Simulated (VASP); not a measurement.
**From one sheet to two: 1T-TiS2 monolayer**

Aim: relax 1T-TiS2 monolayer, place its levels against the vacuum, then find how two sheets stack and bind.

Main program and level: VASP 6.6.1; r2SCAN with rVV10, no spin polarisation; plane waves and PAW (Ti, S).

### 1. The starting structure

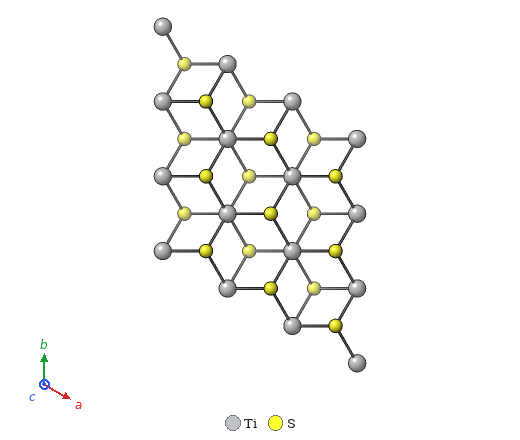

Start, viewed from above; titanium light grey, sulfur yellow. 3×3×1 cells are drawn. Some periodic images of atoms are drawn too.

The cell holds 3 atoms: 1 Ti and 2 S. Cell: a = 3.410 Å, b = 3.410 Å, c = 22.000 Å, α = 90.0°, β = 90.0°, γ = 120.0°. Vacuum lies along c.

Coordinates:

```
Ti S
1.0
     3.41000    0.00000    0.00000
    -1.70500    2.95315    0.00000
     0.00000    0.00000   22.00000
Ti S
1 2
Direct
  0.00000 0.00000 0.50000
  0.33333 0.66667 0.43182
  0.66667 0.33333 0.56818
```

### 2. Relaxing the monolayer

The sheet's cell relaxes in its plane with the atoms, while the vacuum is kept.

INCAR reads:

```
SYSTEM = TiS2
PREC = Normal
ENCUT = 350
EDIFF = 1E-06
NELM = 120
ISMEAR = 0
SIGMA = 0.03
LREAL = .FALSE.
ALGO = Normal
METAGGA = R2SCAN
LUSE_VDW = .TRUE.
IVDW_NL = 2
BPARAM = 11.95
CPARAM = 0.0093
LASPH = .TRUE.
NBANDS = 14
LORBIT = 11
LWAVE = .FALSE.
LCHARG = .FALSE.
KPAR = 4
IBRION = 2
NSW = 50
ISIF = 3
EDIFFG = -0.015
POTIM = 0.4
IDIPOL = 3
LDIPOL = .TRUE.
DIPOL = 0.5 0.5 0.5
LATTICE_CONSTRAINTS = .TRUE. .TRUE. .FALSE.
```

POSCAR reads:

```
TiS2
1.0
    3.4100000000      0.0000000000      0.0000000000
   -1.7050000000      2.9531466269      0.0000000000
    0.0000000000      0.0000000000     22.0000000000
Ti S
1 2
Direct
    0.0000000000      0.0000000000      0.5000000000
    0.3333333333      0.6666666667      0.4318181818
    0.6666666667      0.3333333333      0.5681818182
```

KPOINTS reads:

```
Automatic mesh
0
Gamma
12 12 1
0 0 0
```

PAW data sets: Ti and S (PBE family, release 64).

Launch:

```console
$ mpirun -np 4 vasp_std
```

Log:

```text
[banner, memory and clock lines left out]
running    4 mpi-ranks, on    1 nodes
 distrk:  each k-point on    1 cores,    4 groups
 distr:  one band on    1 cores,    1 groups

 POSCAR found type information on POSCAR TiS
 POSCAR found :  2 types and       3 ions
|                                                                             |
|               ----> ADVICE to this user running VASP <----                  |
|                                                                             |
|     You have switched on vdW-DFT.                                           |
|     This routine was written and supplied by Jiri Klimes. We recommend      |
|     that you carefully read and cite the following publications:            |
|       J. Klimes, D.R. Bowler, A. Michelides                                 |
|          J. Phys.: Cond Matt. 22 022201 (2010)                              |
|       J. Klimes, D.R. Bowler, A. Michelides                                 |
|          Phys. Rev. B. 83, 195131 (2011)                                    |
|     and references therein.                                                 |
|                                                                             |

|                                                                             |
|               ----> ADVICE to this user running VASP <----                  |
|                                                                             |
|     You enforced a specific xc type in the INCAR file but a different       |
|     [... a line on the potential file left out ...]
|     I HOPE YOU KNOW WHAT YOU ARE DOING!                                     |
|                                                                             |

 LDA part: xc-table for (None), standard interpolation
 POSCAR, INCAR and KPOINTS ok, starting setup
 FFT: planning ... GRIDC
 FFT: planning ... GRID_SOFT
 FFT: planning ... GRID
 WAVECAR not read
 entering main loop
       N       E                     dE             d eps       ncg     rms          rms(c)
Total rVV10 correction in eV:      0.5096376    20.5150401
Total rVV10 correction in eV:      0.5096376    20.5150401
Total rVV10 correction in eV:      0.5096376    20.5150401
Total rVV10 correction in eV:      0.5096376    20.5150401
DAV:   1     0.963227499185E+02    0.96323E+02   -0.40991E+03   540   0.600E+02
DAV:   2    -0.226380419194E+02   -0.11896E+03   -0.11253E+03   870   0.155E+02
DAV:   3    -0.388903707236E+02   -0.16252E+02   -0.15736E+02   682   0.692E+01
DAV:   4    -0.393151624435E+02   -0.42479E+00   -0.42433E+00   740   0.128E+01
DAV:   5    -0.393248176350E+02   -0.96552E-02   -0.96541E-02   718   0.203E+00    0.165E+01
Total rVV10 correction in eV:      0.5155775    20.5169958
Total rVV10 correction in eV:      0.5155775    20.5169958
Total rVV10 correction in eV:      0.5155775    20.5169958
Total rVV10 correction in eV:      0.5155775    20.5169958
DAV:   6    -0.333749473106E+02    0.59499E+01   -0.89400E+00   712   0.358E+01    0.102E+01
Total rVV10 correction in eV:      0.5103271    20.5187173
Total rVV10 correction in eV:      0.5103271    20.5187173
Total rVV10 correction in eV:      0.5103271    20.5187173
Total rVV10 correction in eV:      0.5103271    20.5187173
DAV:   7    -0.332349796309E+02    0.13997E+00   -0.55289E+00   714   0.385E+01    0.813E+00
Total rVV10 correction in eV:      0.5098262    20.5159865
Total rVV10 correction in eV:      0.5098262    20.5159865
Total rVV10 correction in eV:      0.5098262    20.5159865
Total rVV10 correction in eV:      0.5098262    20.5159865
DAV:   8    -0.327450395576E+02    0.48994E+00   -0.13494E+00   556   0.199E+01    0.368E+00
Total rVV10 correction in eV:      0.5098065    20.5170879
Total rVV10 correction in eV:      0.5098065    20.5170879
Total rVV10 correction in eV:      0.5098065    20.5170879
Total rVV10 correction in eV:      0.5098065    20.5170879
DAV:   9    -0.325787816778E+02    0.16626E+00   -0.51466E-01   742   0.122E+01    0.128E+00
Total rVV10 correction in eV:      0.5099120    20.5167493
Total rVV10 correction in eV:      0.5099120    20.5167493
Total rVV10 correction in eV:      0.5099120    20.5167493
Total rVV10 correction in eV:      0.5099120    20.5167493
DAV:  10    -0.325599939430E+02    0.18788E-01   -0.64068E-02   634   0.270E+00    0.715E-01
Total rVV10 correction in eV:      0.5094949    20.5167430
Total rVV10 correction in eV:      0.5094949    20.5167430
Total rVV10 correction in eV:      0.5094949    20.5167430
Total rVV10 correction in eV:      0.5094949    20.5167430
DAV:  11    -0.325624092879E+02   -0.24153E-02   -0.29961E-03   660   0.382E-01    0.918E-01
Total rVV10 correction in eV:      0.5126349    20.5170971
Total rVV10 correction in eV:      0.5126349    20.5170971
Total rVV10 correction in eV:      0.5126349    20.5170971
Total rVV10 correction in eV:      0.5126349    20.5170971
DAV:  12    -0.325612132150E+02    0.11961E-02   -0.21477E-02   670   0.876E-01    0.765E-01
Total rVV10 correction in eV:      0.5133587    20.5170715
Total rVV10 correction in eV:      0.5133587    20.5170715
Total rVV10 correction in eV:      0.5133587    20.5170715
Total rVV10 correction in eV:      0.5133587    20.5170715
DAV:  13    -0.325584956760E+02    0.27175E-02   -0.29616E-03   716   0.971E-01    0.586E-01
Total rVV10 correction in eV:      0.5128823    20.5169459
Total rVV10 correction in eV:      0.5128823    20.5169459
Total rVV10 correction in eV:      0.5128823    20.5169459
Total rVV10 correction in eV:      0.5128823    20.5169459
DAV:  14    -0.325584570650E+02    0.38611E-04   -0.99760E-04   586   0.231E-01    0.284E-01
Total rVV10 correction in eV:      0.5124257    20.5164675
Total rVV10 correction in eV:      0.5124257    20.5164675
Total rVV10 correction in eV:      0.5124257    20.5164675
Total rVV10 correction in eV:      0.5124257    20.5164675
DAV:  15    -0.325608750260E+02   -0.24180E-02   -0.61497E-03   604   0.539E-01    0.554E-01
Total rVV10 correction in eV:      0.5127907    20.5164786
Total rVV10 correction in eV:      0.5127907    20.5164786
Total rVV10 correction in eV:      0.5127907    20.5164786
Total rVV10 correction in eV:      0.5127907    20.5164786
DAV:  16    -0.325598660164E+02    0.10090E-02   -0.64014E-04   652   0.269E-01    0.319E-01
Total rVV10 correction in eV:      0.5139423    20.5160891
Total rVV10 correction in eV:      0.5139423    20.5160891
Total rVV10 correction in eV:      0.5139423    20.5160891
Total rVV10 correction in eV:      0.5139423    20.5160891
DAV:  17    -0.325598846108E+02   -0.18594E-04   -0.99926E-04   532   0.198E-01    0.118E-01
Total rVV10 correction in eV:      0.5142717    20.5158800
[...]
Total rVV10 correction in eV:      0.5045950    20.5156577
Total rVV10 correction in eV:      0.5045950    20.5156577
Total rVV10 correction in eV:      0.5045950    20.5156577
Total rVV10 correction in eV:      0.5045950    20.5156577
DAV:   4    -0.326433698219E+02    0.13198E-01   -0.16627E-02   580   0.169E+00    0.538E-01
Total rVV10 correction in eV:      0.5036730    20.5155575
Total rVV10 correction in eV:      0.5036730    20.5155575
Total rVV10 correction in eV:      0.5036730    20.5155575
Total rVV10 correction in eV:      0.5036730    20.5155575
DAV:   5    -0.326429038841E+02    0.46594E-03   -0.39845E-03   580   0.481E-01    0.365E-01
Total rVV10 correction in eV:      0.5037022    20.5154859
Total rVV10 correction in eV:      0.5037022    20.5154859
Total rVV10 correction in eV:      0.5037022    20.5154859
Total rVV10 correction in eV:      0.5037022    20.5154859
DAV:   6    -0.326427198342E+02    0.18405E-03   -0.44792E-04   646   0.360E-01    0.179E-01
Total rVV10 correction in eV:      0.5036542    20.5154047
Total rVV10 correction in eV:      0.5036542    20.5154047
Total rVV10 correction in eV:      0.5036542    20.5154047
Total rVV10 correction in eV:      0.5036542    20.5154047
DAV:   7    -0.326427554975E+02   -0.35663E-04   -0.12861E-04   614   0.804E-02    0.403E-02
Total rVV10 correction in eV:      0.5036530    20.5153591
Total rVV10 correction in eV:      0.5036530    20.5153591
Total rVV10 correction in eV:      0.5036530    20.5153591
Total rVV10 correction in eV:      0.5036530    20.5153591
DAV:   8    -0.326427913134E+02   -0.35816E-04   -0.92350E-06   654   0.236E-02    0.128E-02
Total rVV10 correction in eV:      0.5036898    20.5153185
Total rVV10 correction in eV:      0.5036898    20.5153185
Total rVV10 correction in eV:      0.5036898    20.5153185
Total rVV10 correction in eV:      0.5036898    20.5153185
DAV:   9    -0.326428280601E+02   -0.36747E-04   -0.39283E-06   610   0.139E-02    0.515E-03
Total rVV10 correction in eV:      0.5037611    20.5152271
Total rVV10 correction in eV:      0.5037611    20.5152271
Total rVV10 correction in eV:      0.5037611    20.5152271
Total rVV10 correction in eV:      0.5037611    20.5152271
DAV:  10    -0.326429060271E+02   -0.77967E-04   -0.66764E-06   616   0.199E-02    0.813E-03
Total rVV10 correction in eV:      0.5037990    20.5151731
Total rVV10 correction in eV:      0.5037990    20.5151731
Total rVV10 correction in eV:      0.5037990    20.5151731
Total rVV10 correction in eV:      0.5037990    20.5151731
DAV:  11    -0.326429561219E+02   -0.50095E-04   -0.28108E-06   584   0.105E-02    0.474E-03
Total rVV10 correction in eV:      0.5038353    20.5150987
Total rVV10 correction in eV:      0.5038353    20.5150987
Total rVV10 correction in eV:      0.5038353    20.5150987
Total rVV10 correction in eV:      0.5038353    20.5150987
DAV:  12    -0.326430004758E+02   -0.44354E-04   -0.78016E-06   616   0.164E-02    0.256E-03
Total rVV10 correction in eV:      0.5038358    20.5150812
Total rVV10 correction in eV:      0.5038358    20.5150812
Total rVV10 correction in eV:      0.5038358    20.5150812
Total rVV10 correction in eV:      0.5038358    20.5150812
DAV:  13    -0.326430099103E+02   -0.94345E-05   -0.54542E-07   566   0.617E-03    0.994E-04
Total rVV10 correction in eV:      0.5038339    20.5150646
Total rVV10 correction in eV:      0.5038339    20.5150646
Total rVV10 correction in eV:      0.5038339    20.5150646
Total rVV10 correction in eV:      0.5038339    20.5150646
DAV:  14    -0.326430140287E+02   -0.41184E-05   -0.29569E-07   484   0.391E-03    0.677E-04
Total rVV10 correction in eV:      0.5038282    20.5150532
Total rVV10 correction in eV:      0.5038282    20.5150532
Total rVV10 correction in eV:      0.5038282    20.5150532
Total rVV10 correction in eV:      0.5038282    20.5150532
DAV:  15    -0.326430151957E+02   -0.11670E-05   -0.16878E-07   524   0.367E-03    0.873E-04
Total rVV10 correction in eV:      0.5038275    20.5150508
Total rVV10 correction in eV:      0.5038275    20.5150508
Total rVV10 correction in eV:      0.5038275    20.5150508
Total rVV10 correction in eV:      0.5038275    20.5150508
DAV:  16    -0.326430155013E+02   -0.30555E-06   -0.27266E-08   470   0.125E-03
Total rVV10 correction in eV:      0.5038258    20.5150501
Total rVV10 correction in eV:      0.5038258    20.5150501
Total rVV10 correction in eV:      0.5038258    20.5150501
Total rVV10 correction in eV:      0.5038258    20.5150501
Total rVV10 correction in eV:      0.5038264    20.5150499
Total rVV10 correction in eV:      0.5038264    20.5150499
Total rVV10 correction in eV:      0.5038264    20.5150499
Total rVV10 correction in eV:      0.5038264    20.5150499
   2 F= -.32643016E+02 E0= -.32642822E+02  d E =-.822838E-01
[...]
3 F= -.32644280E+02 E0= -.32644085E+02  d E =-.835478E-01
[...]
4 F= -.32659771E+02 E0= -.32659480E+02  d E =-.154915E-01
[...]
5 F= -.32673207E+02 E0= -.32673207E+02  d E =-.289276E-01
[...]
6 F= -.32673214E+02 E0= -.32673214E+02  d E =-.289349E-01
 curvature:  -1.61 expect dE=-0.115E-03 dE for cont linesearch -0.792E-08
 trial: gam=-0.01472 g(F)=  0.193E-04 g(S)=  0.521E-04 ort =-0.102E-04 (trialstep = 0.137E+01)
 search vector abs. value=  0.763E-04
 bond charge predicted
       N       E                     dE             d eps       ncg     rms          rms(c)
Total rVV10 correction in eV:      0.5132554    20.5150579
Total rVV10 correction in eV:      0.5132554    20.5150579
Total rVV10 correction in eV:      0.5132554    20.5150579
Total rVV10 correction in eV:      0.5132554    20.5150579
DAV:   1    -0.326733191285E+02   -0.10464E-03   -0.61653E-03   532   0.459E-01    0.844E-02
Total rVV10 correction in eV:      0.5134089    20.5150532
Total rVV10 correction in eV:      0.5134089    20.5150532
Total rVV10 correction in eV:      0.5134089    20.5150532
Total rVV10 correction in eV:      0.5134089    20.5150532
DAV:   2    -0.326733392852E+02   -0.20157E-04   -0.75029E-04   678   0.383E-01    0.111E-01
Total rVV10 correction in eV:      0.5134115    20.5150610
Total rVV10 correction in eV:      0.5134115    20.5150610
Total rVV10 correction in eV:      0.5134115    20.5150610
Total rVV10 correction in eV:      0.5134115    20.5150610
DAV:   3    -0.326732455338E+02    0.93751E-04   -0.10202E-04   564   0.160E-01    0.577E-02
Total rVV10 correction in eV:      0.5134593    20.5150547
Total rVV10 correction in eV:      0.5134593    20.5150547
Total rVV10 correction in eV:      0.5134593    20.5150547
Total rVV10 correction in eV:      0.5134593    20.5150547
DAV:   4    -0.326732399806E+02    0.55532E-05   -0.94907E-06   532   0.236E-02    0.277E-02
Total rVV10 correction in eV:      0.5134813    20.5150533
Total rVV10 correction in eV:      0.5134813    20.5150533
Total rVV10 correction in eV:      0.5134813    20.5150533
Total rVV10 correction in eV:      0.5134813    20.5150533
DAV:   5    -0.326732341730E+02    0.58076E-05   -0.39797E-06   532   0.294E-02    0.931E-03
Total rVV10 correction in eV:      0.5134833    20.5150528
Total rVV10 correction in eV:      0.5134833    20.5150528
Total rVV10 correction in eV:      0.5134833    20.5150528
Total rVV10 correction in eV:      0.5134833    20.5150528
DAV:   6    -0.326732340940E+02    0.79017E-07   -0.49892E-07   380   0.803E-03
Total rVV10 correction in eV:      0.5134842    20.5150508
Total rVV10 correction in eV:      0.5134842    20.5150508
Total rVV10 correction in eV:      0.5134842    20.5150508
Total rVV10 correction in eV:      0.5134842    20.5150508
Total rVV10 correction in eV:      0.5134846    20.5150527
Total rVV10 correction in eV:      0.5134846    20.5150527
Total rVV10 correction in eV:      0.5134846    20.5150527
Total rVV10 correction in eV:      0.5134846    20.5150527
   7 F= -.32673234E+02 E0= -.32673234E+02  d E =-.196896E-04
 trial-energy change:   -0.000020  1 .order   -0.000016   -0.000098    0.000066
 step:   0.8153(harm=  0.8153)  dis= 0.00071  next Energy=   -32.673244 (dE=-0.292E-04)
 reached required accuracy - stopping structural energy minimisation
```

Elapsed: 6.3 min, on 4 MPI ranks of AMD EPYC 7R43, shared host; peak memory 1.1 GiB; 25 min of CPU time.

The logs omit lines about the potential files and the build; timing stands in the text.

(Continued in part 2 of 7.)

[Lines on the potential files, build, host, timing and source positions are cut from VASP's logs without a mark.]

[Logs are printed without paths, hosts, clocks, repeated set-up lines and the standing remarks that a program may print on its own settings, such as how far it seeks lower states.]

[Hosts, paths, dates, database ids (printed as entryN), source tags and the programs' standing remarks are cut or masked in the printed files.]

[Runs that stopped without an error message from VASP are left out.]

[In band tables of VASP the shares of atoms and orbitals are scaled to a sum of 1 inside the atoms' spheres.]
